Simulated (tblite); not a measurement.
# Run report: C5H5NOS, molecular dynamics (part 1 of 2)

C5H5NOS, SMILES CC(=O)c1nccs1, computed with GFN2-xTB Langevin dynamics, gas phase (tblite 0.8.0).

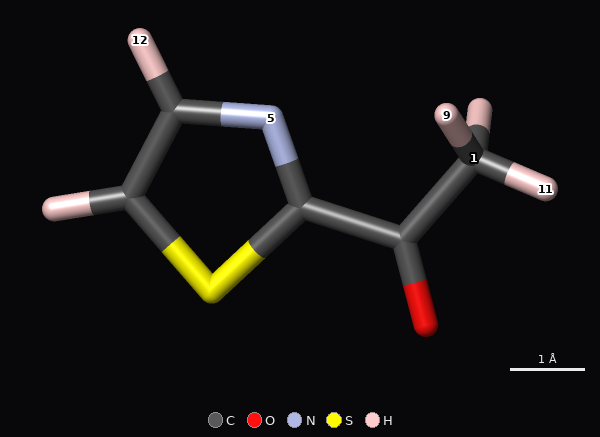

Fig. 1: The starting structure (stick view, seen at a tilt; atoms are numbered from 1 in the order of the input). Bond lengths as drawn: C–C 1.37 to 1.50 Å, C–H 1.07 to 1.09 Å, C–N 1.29 to 1.34 Å, C–O 1.21 Å and C–S 1.71 to 1.75 Å.

Input:
```
{"job": {"dt": 1.5, "steps": 8000, "equilibration": 400, "friction": 0.005, "h_mass": 4.0, "temperature": 500, "xc": "GFN2-xTB", "basis": "xTB", "kind": "md"}, "charge": 0, "multiplicity": 1}
C     -2.230399     0.413926    -0.340895
C     -1.279686    -0.740044    -0.486065
O     -1.613446    -1.867188    -0.772061
C      0.125832    -0.398221    -0.241881
N      0.583830     0.781746     0.029533
C      1.913345     0.779852     0.198735
C      2.512429    -0.441153     0.055538
S      1.356149    -1.644836    -0.310740
H     -1.888842     1.249570    -0.945710
H     -2.233324     0.740238     0.696993
H     -3.230896     0.110075    -0.635234
H      2.415587     1.702279     0.427733
H      3.551870    -0.684298     0.145184
```

The first line tells a small driver script what to run in tblite; the rest is the geometry in Å.

Hardware: 1 CPU thread, shared host.

Launched with:
```bash
OMP_NUM_THREADS=1 python <driver script> task.json out
```

Log:
```
t/fs     T/K   E - E0/eV
     0.0    279.5    -0.0000
   525.0    430.4     0.7515
  1050.0    364.0     0.8764
  1575.0    582.1     0.7856
  2100.0    461.7     0.8929
  2625.0    706.9     0.8811
  3150.0    533.4     0.6553
  3675.0    476.2     0.7075
  4200.0    371.9     0.7677
  4725.0    357.2     0.6937
  5250.0    512.0     0.6843
  5775.0    426.0     0.5737
  6300.0    264.9     0.7389
  6825.0    338.1     0.7238
  7350.0    454.0     0.5155
  7875.0    722.6     0.7066
  8400.0    454.1     0.7463
  8925.0    565.8     0.5351
  9450.0    507.1     0.6272
  9975.0    504.3     0.7344
 10500.0    454.6     0.7460
 11025.0    428.2     0.5738
 11550.0    368.6     0.7252
 12075.0    461.5     0.8276
 12600.0    394.0     0.7813
```

Trajectory as extended XYZ (Å, eV, eV/Å), 25 frames, from step=0 to step=8400:
```
13
Properties=species:S:1:pos:R:3:forces:R:3 step=0 time_fs=0.0 energy=-638.58948 temperature=279.5
C    -2.2304    0.4139   -0.3409    0.0010   0.0000   0.0000
C    -1.2797   -0.7400   -0.4861    0.0010   0.0010  -0.0010
O    -1.6134   -1.8672   -0.7721   -0.0020  -0.0010   0.0010
C     0.1258   -0.3982   -0.2419    0.0000   0.0000   0.0000
N     0.5838    0.7817    0.0295    0.0000   0.0000   0.0010
C     1.9133    0.7799    0.1987    0.0000   0.0000   0.0000
C     2.5124   -0.4412    0.0555    0.0000   0.0000  -0.0010
S     1.3561   -1.6448   -0.3107    0.0010   0.0000  -0.0020
H    -1.8888    1.2496   -0.9457    0.0000  -0.0020  -0.0020
H    -2.2333    0.7402    0.6970    0.0000   0.0020   0.0000
H    -3.2309    0.1101   -0.6352    0.0000   0.0000   0.0010
H     2.4156    1.7023    0.4277   -0.0010   0.0000   0.0020
H     3.5519   -0.6843    0.1452   -0.0010   0.0000  -0.0010
13
Properties=species:S:1:pos:R:3:forces:R:3 step=350 time_fs=525.0 energy=-637.83802 temperature=430.4
C    -2.2076    0.8312   -2.2953    2.1030  -0.7700  -1.7940
C    -1.9989   -0.1558   -1.1655   -1.8110   1.0500  -0.0720
O    -2.8581   -0.8577   -0.6696    0.5470   0.0420  -0.4940
C    -0.6785   -0.0417   -0.6132    1.4440  -0.6780   1.5390
N    -0.0131    1.0396   -0.3994    1.9090  -0.9730   2.0040
C     1.1033    0.8086    0.4783   -1.6460  -1.0120  -1.8000
C     1.3137   -0.5324    0.7565   -0.3570   0.9280   0.1870
S    -0.0102   -1.5141    0.2461    0.1560   1.0140  -0.7630
H    -3.2179    1.0541   -2.6497    0.3390  -0.3810   0.3830
H    -1.5934    0.2404   -3.1400   -1.4180   1.2930   1.1580
H    -1.6048    1.7667   -2.1588   -0.6810  -0.8630   0.1310
H     1.6828    1.6455    0.8294   -0.0340  -0.1490  -0.3180
H     2.1445   -1.0141    1.2780   -0.5490   0.4990  -0.1610
13
Properties=species:S:1:pos:R:3:forces:R:3 step=700 time_fs=1050.0 energy=-637.71305 temperature=364.0
C    -2.5412    1.0894   -1.4131   -1.1030  -0.9830  -2.3930
C    -2.8366    0.3253   -0.2059    2.2120  -0.7220  -0.0330
O    -3.9205    0.2099    0.2621   -1.4730  -0.3780   0.9870
C    -1.6248   -0.2974    0.3840   -1.1850  -0.0870   1.9310
N    -0.3665   -0.2886    0.1561   -1.0100   0.8670  -2.5420
C     0.3171   -1.0464    0.9552    4.3770   0.6130  -0.4620
C    -0.3738   -1.6077    1.9603    2.3510  -0.6660   1.7810
S    -1.9206   -1.1414    1.9897   -3.0580   0.4620  -0.8250
H    -3.5287    1.2280   -1.9535    1.3090   0.4340   0.5160
H    -1.8199    0.6063   -2.0897   -0.3780  -0.2540   0.2180
H    -2.0213    1.9347   -1.1047    0.3340   1.9400   0.3230
H     1.4781   -0.9811    0.8355   -2.2140  -0.5560   0.2260
H     0.1440   -1.9958    2.8077   -0.1600  -0.6700   0.2730
13
Properties=species:S:1:pos:R:3:forces:R:3 step=1050 time_fs=1575.0 energy=-637.80387 temperature=582.1
C    -2.3101    1.5185   -0.3482   -1.3080  -1.4980  -2.4700
C    -2.8687    0.0944   -0.2150    1.7920   1.5000   1.6730
O    -3.8018   -0.3111   -0.8021   -2.0270  -1.2070  -1.2780
C    -2.1134   -0.6724    0.7997    1.9280   0.8990   1.7580
N    -1.1314   -0.1160    1.5301   -0.6360  -0.1460  -0.5670
C    -0.7103   -0.8134    2.6131   -2.4360  -1.2740  -2.3420
C    -1.3605   -2.0207    2.7571   -0.8000   1.2390  -1.8910
S    -2.4981   -2.2076    1.4387   -0.3930  -0.6790   0.5040
H    -1.3832    1.4229    0.0846    2.0760   0.6360   0.8690
H    -2.9227    2.2954    0.0598   -0.2870   0.1020   0.1090
H    -2.2382    1.5987   -1.4720   -0.0040   0.5060   1.0820
H     0.1194   -0.4747    3.0983    1.5340   0.8070   1.3270
H    -1.5448   -2.7458    3.4720    0.5600  -0.8840   1.2280
13
Properties=species:S:1:pos:R:3:forces:R:3 step=1400 time_fs=2100.0 energy=-637.69655 temperature=461.7
C    -1.2358    1.1855   -0.3684    1.5880  -1.7810  -0.1900
C    -2.3433    0.1555   -0.3417    1.3970   0.0800   2.0050
O    -3.1442    0.0546   -1.2102   -1.2900  -0.1870  -1.4500
C    -2.4576   -0.7599    0.8390    2.0940   0.2920  -0.3340
N    -1.5208   -1.0399    1.7213    0.7650   1.0660  -0.4270
C    -1.7315   -2.1302    2.4779   -0.7630  -0.1100  -0.4750
C    -2.9670   -2.6311    2.0646    1.1130  -0.6900   1.0010
S    -3.6965   -1.9353    0.7288   -0.5190   0.3870   0.0840
H    -0.4528    1.0538    0.3935   -0.4390  -0.4010  -0.0690
H    -1.6826    2.1008   -0.1502   -0.6500   1.6170  -0.2110
H    -0.7056    1.1302   -1.3510   -0.7740   0.3950   0.6300
H    -0.9567   -2.5615    3.2423   -1.8520   1.1450  -1.6000
H    -3.5671   -3.3397    2.5047   -0.6710  -1.8140   1.0360
13
Properties=species:S:1:pos:R:3:forces:R:3 step=1750 time_fs=2625.0 energy=-637.70833 temperature=706.9
C    -0.3803    0.6189   -0.6949   -1.5940   0.9070  -1.5190
C    -1.5640   -0.3469   -0.7169    1.9690   0.8690   1.0400
O    -1.9891   -0.8222   -1.7218   -0.9760  -0.4120  -0.9600
C    -1.9835   -0.8457    0.6020   -1.6730  -1.2710  -2.0730
N    -1.4966   -1.0338    1.7362    3.4640   2.1090   0.8180
C    -2.0254   -1.9231    2.5520   -0.5870   0.8540  -0.8130
C    -3.1310   -2.4549    2.0082   -1.9260  -1.4360  -0.4150
S    -3.3594   -1.9477    0.3592   -0.7280  -0.5000   0.9700
H    -0.6792    1.4158   -0.0132    0.7650  -0.2680   0.4270
H    -0.3435    1.1598   -1.7247    0.4650  -1.3270   1.5140
H     0.4616   -0.0223   -0.4328    0.0860   0.8180  -0.0450
H    -1.5491   -1.9154    3.4732    0.2050  -0.6290   1.4740
H    -3.8566   -3.1311    2.4744    0.5300   0.2870  -0.4170
13
Properties=species:S:1:pos:R:3:forces:R:3 step=2100 time_fs=3150.0 energy=-637.93414 temperature=533.4
C     0.0970   -0.6406    2.2779   -0.2320  -1.5130   0.2600
C    -0.7231   -1.0669    1.1333   -1.9430  -1.0270  -1.5190
O    -0.2983   -1.2212    0.0008    0.0510   0.4360   0.7390
C    -2.1821   -1.4933    1.3237   -0.2390   0.2360   0.1530
N    -2.8040   -1.8574    2.3846   -0.8880  -0.7160   1.2240
C    -4.1383   -2.2738    2.2491    3.7760   2.1850  -4.0390
C    -4.4755   -2.1046    0.9080   -1.4730  -0.6860   1.2950
S    -3.2654   -1.5520   -0.1045    1.0520   0.2530  -0.1230
H     0.9252   -0.1136    1.8900    1.3030   0.0220  -0.2760
H     0.3025   -1.6056    2.7987    0.4270   0.7160  -0.2840
H    -0.3448   -0.0157    2.9944   -1.1350   0.7180   0.8030
H    -4.7560   -2.5928    2.9896   -0.9440  -0.6220   1.7710
H    -5.4635   -2.2925    0.5060    0.2440  -0.0010  -0.0050
13
Properties=species:S:1:pos:R:3:forces:R:3 step=2450 time_fs=3675.0 energy=-637.88201 temperature=476.2
C    -0.7804   -1.3017    2.5542   -0.5420  -0.9010   1.6350
C    -1.0595   -0.8204    1.2236   -2.8820  -1.3150  -0.8560
O    -0.5190    0.0645    0.6528    0.9150   1.1760  -1.0590
C    -2.3269   -1.4660    0.6099   -0.8810  -0.3530   1.3160
N    -3.2381   -2.2722    1.1988    1.1760   1.4790  -2.1210
C    -4.2596   -2.5368    0.3111    0.5530  -0.4380   1.9730
C    -4.1819   -1.9374   -0.9026    0.2680  -0.4260  -0.4510
S    -2.7732   -0.8706   -0.9612   -0.8630  -1.2480  -0.1760
H     0.0382   -0.6870    2.9580   -0.1020  -0.8430   0.1330
H    -0.6722   -2.4293    2.5176    0.2770   1.3970   0.3650
H    -1.7232   -1.1056    3.1416    0.9400  -0.2870  -0.3080
H    -5.0526   -3.1994    0.7369    0.7880   0.6530  -0.8120
H    -4.7547   -2.3487   -1.7454    0.3530   1.1070   0.3610
13
Properties=species:S:1:pos:R:3:forces:R:3 step=2800 time_fs=4200.0 energy=-637.82180 temperature=371.9
C    -0.6157   -1.0347    2.0913   -0.9010  -0.0670   0.5240
C    -1.3655   -1.3499    0.8201    0.3770   0.8790  -0.6340
O    -0.8787   -1.3170   -0.2899    0.2270   0.0360   0.1200
C    -2.7511   -1.7155    0.9994   -1.6860  -0.7090   0.4780
N    -3.1800   -2.3147    2.0775   -1.4970   0.2550  -1.2970
C    -4.4788   -2.7003    1.9356   -0.0900  -0.7420  -0.5930
C    -5.1495   -2.5219    0.7191    1.2640   0.8990   0.5790
S    -4.0303   -1.6207   -0.2631    0.4970  -0.1660   0.0390
H     0.2371   -0.4476    1.9335    1.2880   0.9450  -0.8980
H    -0.1713   -2.0156    2.3601   -0.8980   0.5520   0.8330
H    -1.2199   -0.3755    2.8058    0.4880  -1.8930  -0.5540
H    -4.8316   -3.3269    2.7196   -0.4730  -0.0820   0.4670
H    -6.1736   -2.7000    0.3033    1.4030   0.0950   0.9360
13
Properties=species:S:1:pos:R:3:forces:R:3 step=3150 time_fs=4725.0 energy=-637.89575 temperature=357.2
C    -1.4747   -1.2610    2.4042   -1.8230   1.8250  -0.3940
C    -2.7948   -1.2486    1.5446    1.5360  -0.3630   0.3260
O    -2.8384   -0.8301    0.4063   -0.3090  -0.2420   1.0420
C    -3.8336   -2.0013    2.2333   -2.0170  -0.3250  -2.2490
N    -4.1711   -2.0021    3.4348   -0.9610  -0.2040   2.3280
C    -5.4271   -2.5039    3.7336    2.0500   0.9520   1.4200
C    -6.1201   -2.8911    2.6615   -1.5600  -0.8190  -0.2190
S    -5.2546   -2.7633    1.2248    0.9740   0.6930  -0.4920
H    -1.0888   -0.2227    2.5663   -0.4900  -0.8510   0.0220
H    -0.8498   -1.6986    1.6855    1.3330  -0.9400  -0.3420
H    -1.6472   -1.7917    3.3343    0.3120   0.0700  -0.2180
H    -5.7403   -2.5458    4.7900    0.2870   0.1380  -0.8800
H    -7.1478   -3.2634    2.7268    0.6680   0.0650  -0.3440
13
Properties=species:S:1:pos:R:3:forces:R:3 step=3500 time_fs=5250.0 energy=-637.90513 temperature=512.0
C    -1.3760   -1.2536    2.2096   -1.1080  -1.5050   1.6360
C    -2.3547   -2.2095    1.5894   -0.9000  -1.7800  -2.2660
O    -2.1715   -2.9322    0.5777   -0.0620   1.8450   2.5500
C    -3.7388   -2.2442    2.2038    1.7490  -0.8510  -0.2430
N    -4.0794   -1.6569    3.3061    0.9910   0.0130  -1.0450
C    -5.3452   -1.9250    3.5729   -0.7710   2.1530   2.4030
C    -6.0028   -2.6919    2.7190   -0.5410  -1.5660  -1.2620
S    -4.9443   -3.3922    1.5030   -0.1770   1.7990   1.1150
H    -0.6536   -1.8133    2.8528   -0.9480   0.2860   0.0480
H    -1.9921   -0.5262    2.7378    0.4890  -0.1040   0.3310
H    -0.7366   -0.8039    1.5455    1.0830   1.0940  -1.9950
H    -5.8597   -1.3873    4.4155    0.7190  -0.6350  -0.8130
H    -7.0483   -2.7976    2.8521   -0.5230  -0.7470  -0.4580
13
Properties=species:S:1:pos:R:3:forces:R:3 step=3850 time_fs=5775.0 energy=-638.01573 temperature=426.0
C    -0.5633   -3.5122    1.0648    1.0130   0.8870  -0.8510
C    -1.9789   -3.6483    0.5513   -0.5840  -2.2260  -2.9510
O    -2.2731   -4.1179   -0.5968    1.1610   1.6710   3.3280
C    -3.0402   -3.3861    1.5053   -0.5070   0.9240   0.2130
N    -2.8199   -2.9616    2.6975    1.6940   0.2590   0.8010
C    -3.8521   -2.5918    3.4495   -0.8920  -1.2250  -1.4130
C    -5.0509   -2.7353    2.7602    0.2550  -0.5720   0.0960
S    -4.7679   -3.3379    1.1604   -0.2260   0.1730   0.2110
H     0.0241   -2.7410    0.4917   -0.8990  -0.3740   0.2520
H     0.0533   -4.3858    0.9039   -0.3500  -0.6330  -0.3010
H    -0.4253   -3.2657    2.1049   -0.7060   0.1850   0.2970
H    -3.6424   -2.4928    4.4840   -0.2750   0.5840   0.4190
H    -6.0698   -2.7205    3.1210    0.3160   0.3490  -0.1010
13
Properties=species:S:1:pos:R:3:forces:R:3 step=4200 time_fs=6300.0 energy=-637.85060 temperature=264.9
C    -0.7486   -4.4578    0.8957   -0.1460  -1.5820  -2.0460
C    -2.0232   -3.7798    0.4483    0.2730  -0.9280   0.2910
O    -2.4950   -3.7914   -0.6601    0.3490   0.0680  -0.3600
C    -2.7949   -3.3448    1.5929   -0.2700  -0.3420  -0.1020
N    -2.3607   -2.9225    2.7231   -1.5680   1.2850   1.0230
C    -3.3936   -2.7122    3.5915   -1.7410  -2.3520  -1.5030
C    -4.6283   -3.3234    3.1289    1.4780   1.2390   1.6970
S    -4.4989   -3.7969    1.5330    0.4040  -0.1120  -0.6440
H    -0.2670   -5.0080    0.0527   -0.1720   0.8570   0.2430
H    -0.8897   -5.2392    1.6086   -0.9140  -0.5480   0.6400
H    -0.0905   -3.8364    1.3946    1.2580   1.6620   0.5110
H    -3.2940   -2.2500    4.5430    0.2800  -0.0010   0.2680
H    -5.5640   -3.6050    3.6292    0.7700   0.7550  -0.0180
```

The tblite run behind this (13 atoms in its input) took 37 s of wall time on one thread of Intel Xeon 6985P-C, with a peak memory of 0.33 GiB. The machine was shared, so the time is rough.
